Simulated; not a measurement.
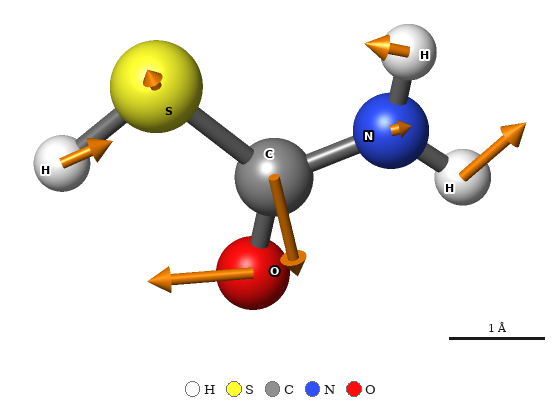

This is a relaxation of CH3NOS. The starting structure is drawn; orange arrows show the displacements, magnified 50 times. The two geometries are superimposed by the best rigid fit.

Style: ball-and-stick. Shown from a free direction.

It is one of the separated reactants of a reaction.

Method: RKS PBE0-D4/def2-TZVP. Set-up: force threshold 0.005 eV/Å; at most 200 steps.

**What happened in the run?**

The C atom moves most after the best rigid fit: 0.026 Å. By element the largest moves are C 0.026 Å, O 0.023 Å, H 0.019 Å, S 0.005 Å, N 0.004 Å. Near-neighbour distances that change, for instance: C–S 1.774 → 1.801 Å, C–O 1.222 → 1.202 Å, H–S 1.349 → 1.339 Å, C–N 1.342 → 1.351 Å. Bond angles that change, for instance: N–C–O 122.1° → 124.7°. Over 5 geometry steps the energy falls by 2.63 kJ/mol. Largest force component: 1.8 eV/Å at the start, 0.0026 eV/Å at the end.

Cost: the PBE0-D4/def2-TZVP relaxation behind this (7 atoms in its input) took 12 s on 4 threads of Arm Neoverse V1. The command was `dft run in.yaml --threads 4 --pin off --events-out ev --progress --plain --max-ram 9574MiB`. The host was shared with other jobs. The program was a development build.
